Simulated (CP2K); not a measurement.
**SiH3SI (SMILES S[SiH2]I) at AM1**

What is the vertical electron affinity of SiH3SI at AM1? 

The results are computed with CP2K 2026.2.

3 further runs of the same task are left out: 3 that didn't finish.

## Step 1: Starting point

SiH3SI: 6 atoms, total charge 0, spin state singlet. SMILES: `S[SiH2]I`. The shape is that of a GFN2-xTB optimisation. This is one conformer, not always the lowest.

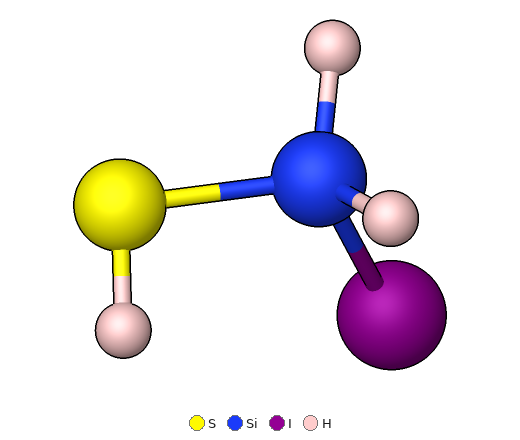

The structure, seen from a chosen angle (sulfur yellow, silicon blue, iodine purple, hydrogen pink).

## Step 2: Energy and gradient at AM1

molecule.xyz reads:

```xyz
6

S     -0.965600    -1.430220    -0.105160
Si     0.489520     0.093630     0.276740
I     -0.552790     2.327020     0.226860
H     -1.421920    -0.929680    -1.245140
H      1.489990     0.094830    -0.772180
H      0.960800    -0.155580     1.618880
```

job.inp reads:

```
&GLOBAL
    PROJECT job
    RUN_TYPE ENERGY_FORCE
    PRINT_LEVEL MEDIUM
&END GLOBAL
&FORCE_EVAL
    METHOD Quickstep
    &DFT
        ! Quickstep
        &QS
            METHOD AM1
            EPS_DEFAULT 1.0E-10
            &SE
                &COULOMB
                    CUTOFF [angstrom] 50
                    RC_RANGE [angstrom] 0
                &END COULOMB
                &EXCHANGE
                    CUTOFF [angstrom] 50
                    RC_RANGE [angstrom] 0
                &END EXCHANGE
            &END SE
        &END QS
        ! isolated system
        &POISSON
            PERIODIC NONE
            POISSON_SOLVER ANALYTIC
        &END POISSON
        ! SCF settings
        &SCF
            SCF_GUESS ATOMIC
            EPS_SCF 1.0E-07
            MAX_SCF 80
            ADDED_MOS 4
            &DIAGONALIZATION
                ALGORITHM STANDARD
            &END DIAGONALIZATION
            &MIXING
                METHOD DIRECT_P_MIXING
                ALPHA 0.4
            &END MIXING
        &END SCF
        &PRINT
            &MOMENTS
                PERIODIC F
                REFERENCE COM
                MAX_MOMENT 1
            &END MOMENTS
            &MO ON
                ENERGIES T
                OCCUPATION_NUMBERS T
                NDIGITS 6
                &EACH
                    QS_SCF 0
                &END EACH
                ADD_LAST NUMERIC
            &END MO
            &HIRSHFELD OFF
            &END HIRSHFELD
        &END PRINT
    &END DFT
    &SUBSYS
        &CELL
            ABC 14.9 15.8 14.9
            PERIODIC NONE
        &END CELL
        &TOPOLOGY
            COORD_FILE_NAME molecule.xyz
            COORD_FILE_FORMAT XYZ
            &CENTER_COORDINATES
            &END CENTER_COORDINATES
        &END TOPOLOGY
    &END SUBSYS
    &PRINT
        &FORCES ON
        &END FORCES
    &END PRINT
&END FORCE_EVAL
```

Command:

```bash
$ OMP_NUM_THREADS=1 cp2k.psmp -i job.inp > job.out 2>&1
```

Log:

```text
CP2K| version string:                                       CP2K version 2026.2
[...]
 GLOBAL| Method name                                                        CP2K
[...]
 GLOBAL| Run type                                                   ENERGY_FORCE
[...]
                             - Atoms:                                          6
[...]
                             - Spherical basis functions:                     15
[...]
 Number of electrons:                                                         20
[...]
     1 P_Mix/Diag. 0.40E+00    0.0     0.79176722       -22.2772039838 -2.23E+01
[...]
    27 DIIS/Diag.  0.60E-07    0.0     0.00000006       -24.5140441287 -8.88E-14
  *** SCF run converged in    27 steps ***
  Core-core repulsion energy [eV]:                            729.57679885021128
  Core Hamiltonian energy [eV]:                             -1078.99650187535372
  Two-electron integral energy [eV]:                         -635.28272327272828
  Electronic energy [eV]:                                   -1396.63786351171780
  Total energy [eV]:                                         -667.06106466150663
  Atomic reference energy [eV]:                               667.25170347989706
  Heat of formation [kcal/mol]:                                 4.39623593842197
[...]
 SE_DIPOLE| Moment [Debye]         -0.99925202      -0.06423478       0.95432340
 SE_DIPOLE| Derivative [a.u.]       0.00000000       0.00000000       0.00000000
 ENERGY| Total FORCE_EVAL ( QS ) energy [hartree]            -24.514044128659243
 FORCES| Atomic forces [hartree/bohr]
 FORCES|   Atom     x               y               z               |f|
 FORCES|      1 -2.19473356E-02 -2.28154837E-02 -4.96203991E-03   3.20445577E-02
 FORCES|      2  8.76566971E-03  2.46445854E-02  1.90474203E-03   2.62263341E-02
 FORCES|      3  1.00398088E-03  1.54356965E-03  4.96434761E-04   1.90710050E-03
 FORCES|      4 -1.69951538E-03 -2.29593220E-03 -2.22924463E-03   3.62342225E-03
 FORCES|      5  7.18772149E-03  5.59044057E-04 -1.63370554E-03   7.39221647E-03
 FORCES|      6  6.68947887E-03 -1.63578322E-03  6.42381329E-03   9.41755230E-03
 FORCES| Sum    -8.32667268E-17 -3.43475248E-16  9.71445147E-17
 FORCES| Total atomic force                                       3.66531923E-16
[...]
```

Run time: 0.28 s. Hardware: 1 thread of Arm Neoverse V1, shared host.

## Step 3: The doublet anion at the same level

molecule.xyz is that of step 2.

mol.inp reads:

```
&FORCE_EVAL
   METHOD QUICKSTEP
   &DFT
      CHARGE -1
      MULTIPLICITY 2
      SPIN_POLARIZED T
      ! Quickstep
      &QS
         METHOD AM1
         EPS_DEFAULT 1.0E-10
         &SE
            &COULOMB
               CUTOFF [angstrom] 50
               RC_RANGE [angstrom] 0
            &END COULOMB
            &EXCHANGE
               CUTOFF [angstrom] 50
               RC_RANGE [angstrom] 0
            &END EXCHANGE
         &END SE
      &END QS
      &POISSON
         PERIODIC NONE
         POISSON_SOLVER ANALYTIC
      &END POISSON
      &SCF
         SCF_GUESS ATOMIC
         EPS_SCF 1.0E-07
         MAX_SCF 100
         &DIAGONALIZATION
            ALGORITHM STANDARD
         &END DIAGONALIZATION
         &MIXING
            METHOD DIRECT_P_MIXING
            ALPHA 0.4
         &END MIXING
      &END SCF
      &PRINT
         &MOMENTS
            PERIODIC F
            REFERENCE COM
            MAX_MOMENT 1
         &END MOMENTS
         &MO ON
            ENERGIES T
            OCCUPATION_NUMBERS T
            NDIGITS 6
            &EACH
               QS_SCF 0
            &END EACH
            ADD_LAST NUMERIC
         &END MO
         &HIRSHFELD OFF
         &END HIRSHFELD
      &END PRINT
   &END DFT
   ! structure
   &SUBSYS
      &CELL
         ABC [angstrom] 14.9 15.8 14.9
         PERIODIC NONE
      &END CELL
      &TOPOLOGY
         COORD_FILE_NAME molecule.xyz
         COORD_FILE_FORMAT XYZ
         &CENTER_COORDINATES
         &END CENTER_COORDINATES
      &END TOPOLOGY
   &END SUBSYS
   ! extra output
   &PRINT
      &FORCES ON
      &END FORCES
   &END PRINT
&END FORCE_EVAL

&GLOBAL
   PROJECT mol
   RUN_TYPE ENERGY_FORCE
   PRINT_LEVEL MEDIUM
&END GLOBAL
```

Command:

```bash
$ OMP_NUM_THREADS=1 cp2k.psmp -i mol.inp > mol.out 2>&1
```

Log:

```text
CP2K| version string:                                       CP2K version 2026.2
[...]
 GLOBAL| Method name                                                        CP2K
[...]
 GLOBAL| Run type                                                   ENERGY_FORCE
[...]
                             - Atoms:                                          6
[...]
                             - Spherical basis functions:                     15
[...]
 Number of electrons:                                                         11
[...]
     1 P_Mix/Diag. 0.40E+00    0.0     0.39243723       -22.5269242401 -2.25E+01
[...]
    40 DIIS/Diag.  0.77E-07    0.0     0.00000008       -24.5944077565 -4.76E-13
  *** SCF run converged in    40 steps ***
  Core-core repulsion energy [eV]:                            729.57679885021128
  Core Hamiltonian energy [eV]:                             -1120.04052114929323
  Two-electron integral energy [eV]:                         -557.56829577448252
  Electronic energy [eV]:                                   -1398.82466903653449
  Total energy [eV]:                                         -669.24787018632310
  Atomic reference energy [eV]:                               667.25170347989706
  Heat of formation [kcal/mol]:                               -46.03270146114384
[...]
 SE_DIPOLE| Moment [Debye]          0.75930353      -5.19863610       0.76289996
 SE_DIPOLE| Derivative [a.u.]       0.00000000       0.00000000       0.00000000
 ENERGY| Total FORCE_EVAL ( QS ) energy [hartree]            -24.594407756483022
 FORCES| Atomic forces [hartree/bohr]
 FORCES|   Atom     x               y               z               |f|
 FORCES|      1 -1.58760852E-02 -1.19382624E-02 -8.73253186E-03   2.16986014E-02
 FORCES|      2  7.30426122E-03  1.75412299E-02  4.46989070E-03   1.95199104E-02
 FORCES|      3 -2.25169711E-03  2.97793635E-03 -4.99208678E-04   3.76662370E-03
 FORCES|      4 -2.85131559E-03 -4.61948451E-03  9.39017642E-04   5.50920973E-03
 FORCES|      5  7.31836855E-03 -1.36850476E-03 -3.52296814E-03   8.23666365E-03
 FORCES|      6  6.35646814E-03 -2.59291460E-03  7.34580035E-03   1.00542865E-02
 FORCES| Sum    -1.38777878E-16 -6.17561557E-16  6.24500451E-17
 FORCES| Total atomic force                                       6.36035836E-16
[...]
```

Wall time 0.38 s (1 thread of Arm Neoverse V1, shared host).

## Step 4: Summary of results

Level: AM1.

| quantity | value |
| --- | --- |
| singlet SiH3SI: total energy | -24.51404 Eh |
| singlet SiH3SI: dipole moment | 1.38 D |
| singlet SiH3SI: HOMO energy | -9.89 eV |
| singlet SiH3SI: LUMO energy | -1.96 eV |
| singlet SiH3SI: HOMO–LUMO gap | 7.94 eV |
| singlet SiH3SI: heat of formation at this unrelaxed shape | 4.4 kcal/mol |
| singlet SiH3SI: largest force on an atom | 1.648 eV/Å |
| doublet anion: total energy | -24.59441 Eh |
| doublet anion: HOMO energy (highest over α and β) | -2.40 eV |
| doublet anion: heat of formation at this unrelaxed shape | -46.0 kcal/mol |
| doublet anion: largest force on an atom | 1.116 eV/Å |
| vertical electron affinity (to the doublet anion) | 2.187 eV |

What this shows: At fixed nuclei the extra electron is bound by 2.19 eV (50 kcal/mol). The largest force (singlet SiH3SI) is 1.65 eV/Å: the shape isn't a stationary point for this species at this level. A minimal valence basis can't be trusted even for the sign of an electron affinity.
